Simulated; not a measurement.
## Diamond-structure Si, size series (64 atoms): a short ab initio trajectory

Aim: follow diamond-structure Si, size series (64 atoms) for a short time with forces from DFT, then look at structure and electrons in the last frame.

Program: an electronic-structure code. Level of theory: Kohn-Sham DFT, LDA, PAW (set soft_2), plane waves. Results are calculated unless marked as measured.

**1. The starting structure**

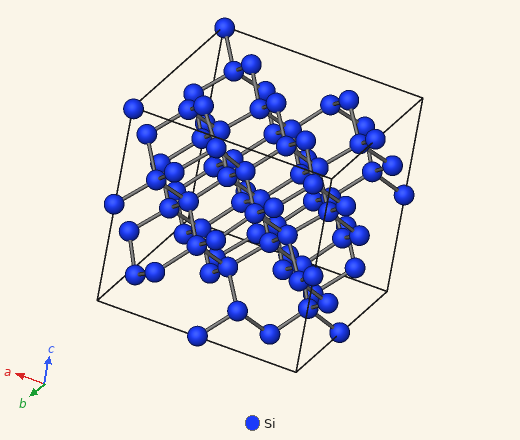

Start, viewed from a free direction; silicon blue. Bonds to atoms that aren't drawn are left out. Some periodic images of atoms are drawn too.

The cell holds 64 atoms: 64 Si. Its edges and angles: a = 10.862 Å, b = 10.862 Å, c = 10.862 Å, α = 90.0°, β = 90.0°, γ = 90.0°. It derives from Si (diamond-structure), repeated 2×2×2. Diamond-structure Si (a = 5.431 Å), 2 x 2 x 2 conventional cells; every coordinate displaced by a Gaussian of 0.05 Å.

What the set-up can't give: Sampling is at Γ alone, for a cell whose shortest periodic width is 11 Å.

**2. Dynamics at 300 K**

A Nosé–Hoover thermostat steers the temperature while disturbing the dynamics little. The time step is 2.0 fs.

Input file input.yaml:

```yaml
crystal:
  lattice:
    - [10.862, 0.0, 0.0]
    - [0.0, 10.862, 0.0]
    - [0.0, 0.0, 10.862]
  atoms:
    - { symbol: Si, position: [0.99533, 0.99994, 0.99277] }
    - { symbol: Si, position: [0.12696, 0.12429, 0.1264] }
    - { symbol: Si, position: [0.99322, 0.24961, 0.25257] }
    - { symbol: Si, position: [0.1252, 0.36758, 0.38281] }
    [... 54 atom lines left out ...]
    - { symbol: Si, position: [0.50115, 0.75789, 0.7519] }
    - { symbol: Si, position: [0.6183, 0.8691, 0.87591] }
    - { symbol: Si, position: [0.74857, 0.49777, 0.76058] }
    - { symbol: Si, position: [0.87151, 0.62143, 0.87622] }
    - { symbol: Si, position: [0.74355, 0.75373, 0.50401] }
    - { symbol: Si, position: [0.87111, 0.87543, 0.61925] }
kpoints:
  mp_grid: { grid: [1, 1, 1] }
hamiltonian:
  xc: lda
scf:
  occupations: { method: fermi_dirac, width: 0.05 }
output:
  forces: true
md:
  timestep: 2.0
  n_steps: 484
  ensemble: nvt_nose_hoover
  temperature: 300
  initial_velocities: maxwell_boltzmann
  seed: 4382
```

Launch:

```sh
$ dft run input.yaml --threads 4 --pin off --max-ram 8192MiB --backend cpu --events-out ev --progress --plain --runs-dir out
```

Wall time 27 min (4 threads of Intel Xeon Platinum 8488C (Sapphire Rapids), shared host); peak memory 1 GiB.

The program notes that it switched symmetry off.

The trajectory, sampled:

```csv
time (fs),T (K),potential (meV/atom),conserved (meV/atom)
0.0,300,0.0,0.00
64.0,312,-3.7,-0.07
130.0,312,-8.0,-0.08
194.0,304,-12.9,-0.12
258.0,275,-11.6,-0.11
322.0,288,-12.6,-0.11
388.0,283,-10.0,-0.09
452.0,256,-4.3,-0.07
516.0,299,-6.5,-0.06
580.0,312,-6.0,-0.08
646.0,329,-6.6,-0.08
710.0,339,-7.6,-0.08
774.0,273,-2.3,-0.04
838.0,280,-8.7,-0.09
904.0,293,-13.6,-0.12
968.0,269,-11.0,-0.09
```

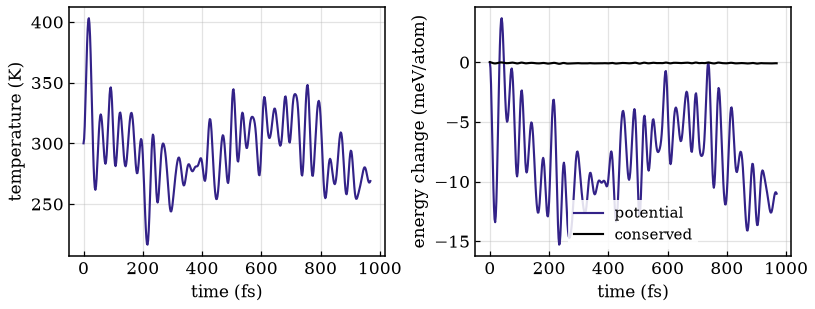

Temperature and energies against time.

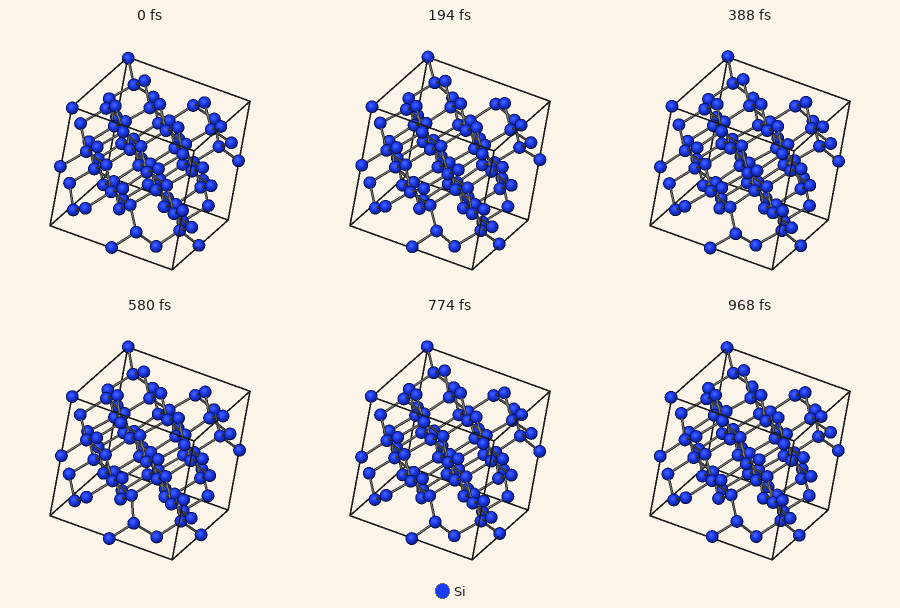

6 frames of the run. Bonds to atoms that aren't drawn are left out.

Mean square displacement from the first frame to the last: Si 0.012 Å².

Table of mean square displacement, Si by time lag:

```csv
time lag (fs),"mean square displacement, Si (Å²)"
2,1.0e-4
42,0.0208
82,0.0233
122,0.0278
142,0.0222
182,0.0260
222,0.0217
262,0.0198
302,0.0133
342,0.0133
362,0.0149
402,0.0272
442,0.0247
484,0.0182
```

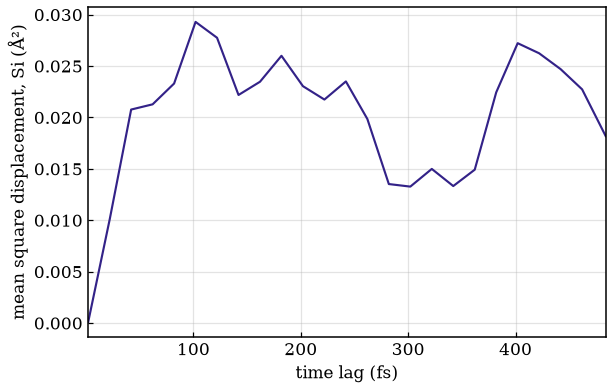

Mean square displacement, Si, plotted against time lag.

Over the second half of 968 fs the temperature averages 299 K with swings of 25 K r.m.s. The conserved energy stays within 0.14 meV/atom. The atoms reach a mean square displacement of 0.012 Å² at the end; the farthest move is 0.20 Å. Over this window the atoms only vibrate about their places. The run spans 0.97 ps, too short for its means to be equilibrium values.

**3. Structure statistics late in the run**

The g(r) is a mean over the second half; what follows it is taken at the last frame.

Density 2.33 g/cm³, 20.02 Å³ an atom.

Mean of 14 frames. Pair distribution function in bins of 0.2 Å:

```csv
r (Å),total
2.20,1.12
2.40,4.61
2.60,0.03
2.80,0.00
3.00,0.00
3.20,0.00
3.40,0.00
3.60,0.27
3.80,4.75
4.00,1.47
4.20,0.05
4.40,2.25
4.60,2.37
4.80,0.05
5.00,0.00
5.20,0.11
5.40,1.19
5.60,0.33
5.80,1.14
6.00,1.56
6.20,0.03
6.40,0.16
6.60,2.96
6.80,1.29
7.00,1.72
7.20,0.76
7.40,0.03
7.60,0.95
```

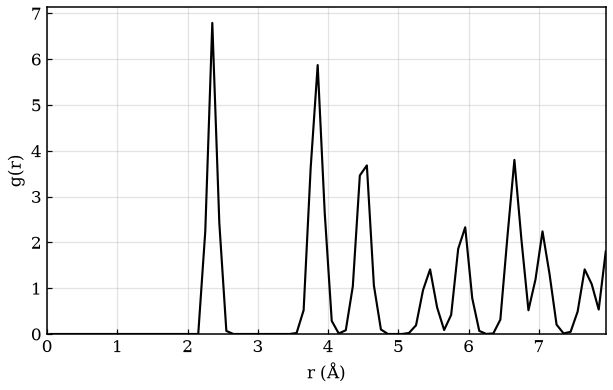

Pair distribution functions.

Bonds by pair of elements; cutoffs follow the first minimum of g(r), held within bounds set by covalent radii, and pairs that aren't listed don't count as bonded:

```csv
pair A-B,cutoff (Å),bonds,mean length (Å),spread (Å),shortest (Å),B about A,A about B
Si-Si,2.83,128,2.35,0.055,2.21,4,4
```

How many atoms have how many bonded neighbours:

```csv
element,mean,4
Si,4,64
```

Bond angles, per cent of each kind in bins of 5°:

```csv
angle (°),Si-Si-Si
100–105,7.0
105–110,49.7
110–115,40.9
115–120,2.3
```

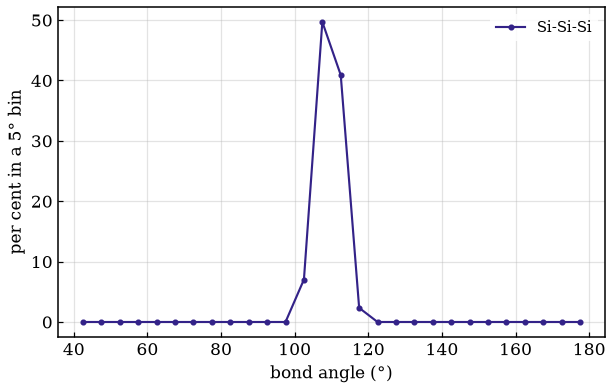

Distributions of the most common bond angles.

Bond angles (no mean is given where the spread exceeds 20°):

```csv
angle,count,mean (°),spread (°)
Si-Si-Si,384,109,2.9
```

Rings of the network by King's shortest-path rule, up to 12 atoms, one path for each pair of neighbours; H, halogens, alkali and alkaline-earth atoms are left out, and the last column divides by all other atoms, bonded or not:

```csv
ring size (atoms),rings,per network atom
6,127,1.98
```

Counting bonds as in the table, all Si atoms have 4 bonded neighbours. The Si-Si-Si angle averages 109° with a spread of 3°. All rings counted have 6 atoms.

**4. Single point at the last frame**

The last frame is solved once more, with the analyses that the dynamics left out.

Input file input.yaml:

```yaml
crystal:
  lattice:
    - [10.862, 0.0, 0.0]
    - [0.0, 10.862, 0.0]
    - [0.0, 0.0, 10.862]
  atoms:
    - { symbol: Si, position: [0.00459, 0.00299, 0.99592] }
    - { symbol: Si, position: [0.11933, 0.12619, 0.13047] }
    - { symbol: Si, position: [0.98962, 0.24962, 0.2501] }
    - { symbol: Si, position: [0.11605, 0.37088, 0.37565] }
    [... 54 atom lines left out ...]
    - { symbol: Si, position: [0.50292, 0.76495, 0.74569] }
    - { symbol: Si, position: [0.62405, 0.87582, 0.88656] }
    - { symbol: Si, position: [0.74293, 0.49654, 0.76262] }
    - { symbol: Si, position: [0.8683, 0.61681, 0.87172] }
    - { symbol: Si, position: [0.7535, 0.74879, 0.50311] }
    - { symbol: Si, position: [0.88416, 0.8735, 0.62758] }
kpoints:
  mp_grid: { grid: [1, 1, 1] }
hamiltonian:
  xc: lda
scf:
  occupations: { method: fermi_dirac, width: 0.05 }
output:
  forces: true
  stress: true
  populations: true
  dos:
    method: { smearing: { sigma: 0.15 } }
    de: 0.1
    projected: { site_lists: { Si: [Si] } }
  eigenvalues: true
  write_density: true
  write_potential: true
  volumetric_format: npy
```

It took 12 s on 4 threads; peak memory 0.99 GiB; 30 s of CPU time.

The run gave:

| Quantity | Value |
| --- | --- |
| free energy | -38943.9774 eV |
| free energy per atom | -608.4996 eV/atom |
| SCF cycles | 7 |
| pressure | -0.4817 GPa |
| r.m.s. force component | 0.608 eV/Å |
| longest force | 2.284 eV/Å |
| Fermi energy | 6.373 eV |
| spacing of highest filled and lowest empty level | 0.415 eV |
| levels partly filled by over 2 per cent | 1 |
| spilling of the projection | 0.008982 |

Length of the force by element:

```csv
element,coordination,atoms,mean length of the force (eV/Å),spread,least,most
Si,all,64,0.959,0.435,0.114,2.28
```

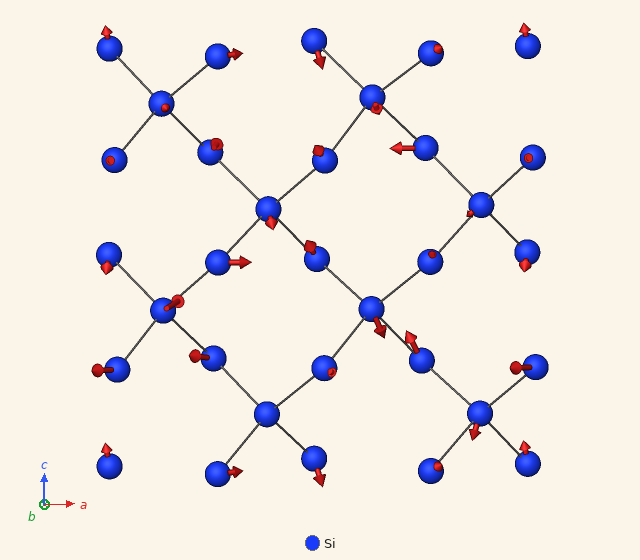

Forces as arrows; the longest in the cell is 2.28 eV/Å. Drawn is a slice 5 Å thick, seen along the normal of the ac plane. Bonds to atoms that aren't drawn are left out.

The mean of these charges, 0.036 e, is only the charge that the projection spills.

Löwdin charges by element (they lack the spilled electrons, 0.036 e an atom on average):

```csv
element,coordination,atoms,mean charge (e),spread,least,most
Si,all,64,0.0359,0.0058,0.0251,0.0501
```

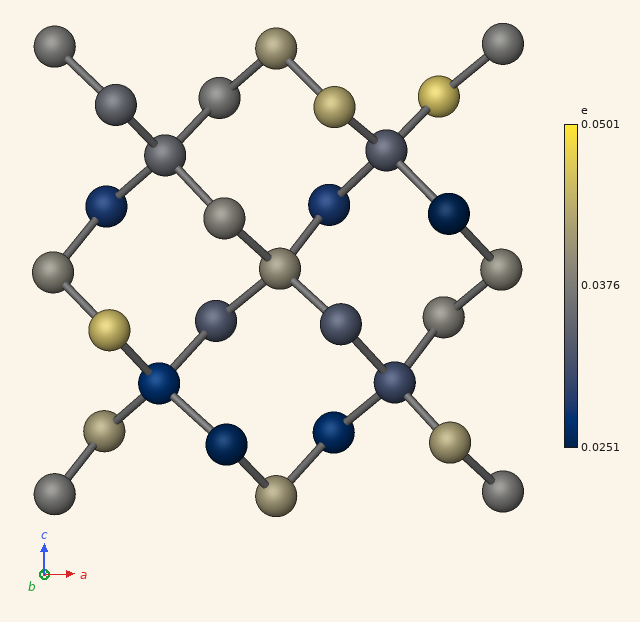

Atoms coloured by Löwdin charge. Drawn is a slice 5 Å thick, seen along the normal of the ac plane.

Density of states as counts of states in windows of 1 eV (from the Fermi level), total and the larger projections:

```csv
from (eV),to (eV),total,Si p,Si s
-14,-13,0.0,0.0,0.0
-13,-12,2.0,0.0,2.0
-12,-11,11.5,3.1,8.3
-11,-10,25.1,7.6,17.5
-10,-9,7.4,1.7,5.6
-9,-8,19.0,7.6,11.3
-8,-7,24.9,12.4,12.4
-7,-6,1.7,1.0,0.7
-6,-5,22.3,12.5,9.6
-5,-4,40.7,38.3,2.2
-4,-3,30.3,25.0,5.0
-3,-2,23.8,23.5,0.1
-2,-1,41.2,40.5,0.1
-1,0,6.1,5.7,0.1
0,1,25.6,14.6,8.1
1,2,18.6,9.8,6.5
2,3,40.4,23.6,7.0
3,4,29.3,16.3,0.5
```

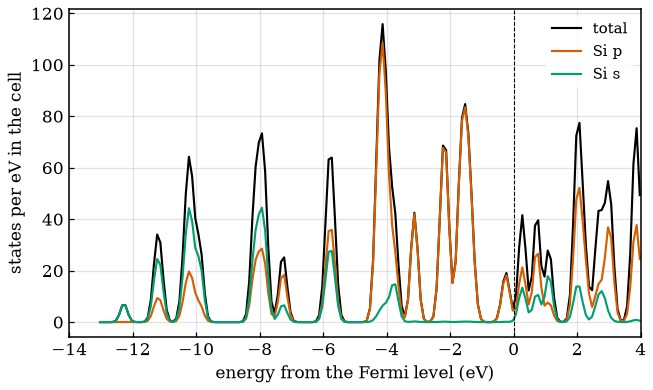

Total and projected density of states, with the broadening of the input.

The levels nearest the highest filled one (over half full), pooled over k-points and spins:

```csv
level less the highest filled one (eV),occupation
-1.17,2
-1.16,2
-1.07,2
-0.134,2.00
-0.0535,1.98
0,1.95
0.415,0.021
0.430,0.016
0.441,0.012
0.456,0.009
0.490,0.005
0.512,0.003
```

Löwdin charges run from +0.03 to +0.05 e, about a mean that is the spilled charge alone. The largest share in the top eV of filled states is Si p (99 % of the projected weight), and in the lowest eV of empty states Si p (58 % of the projected weight).

**5. What came out**

| Item | Value |
| --- | --- |
| mean temperature, second half | 299.3 K |
| temperature swing, second half | 25.06 K |
| slope of the conserved energy against time, by least squares | -0.004 meV/atom/ps |
| free energy per atom | -608.4996 eV/atom |
| density | 2.329 g/cm³ |
| pressure | -0.4817 GPa |
| r.m.s. force component | 0.608 eV/Å |
| spacing of highest filled and lowest empty level | 0.415 eV |
| wall time of the 2 DFT runs | 27 min |

Over the second half of 968 fs the temperature averages 299 K with swings of 25 K r.m.s. The conserved energy stays within 0.14 meV/atom. The run spans 0.97 ps, too short for its means to be equilibrium values. Counting bonds as in the table, all Si atoms have 4 bonded neighbours. Between filled and empty levels lie 0.415 eV at Γ alone; the mesh holds the band edges only if they fold onto it, so the gap at this level can be narrower or closed, while local or semilocal functionals tend to narrow gaps against experiment. 1 level is partly filled, by over 2 %, under the smearing.

Caveats: The pressure of a single frame lacks the kinetic term, about 0.21 GPa here.

[Logs are printed without paths, hosts, clocks, repeated set-up lines and the standing remarks that a program may print on its own settings, such as how far it seeks lower states.]

[Hosts, paths, dates, database ids (printed as entryN), source tags and the programs' standing remarks are cut or masked in the printed files.]
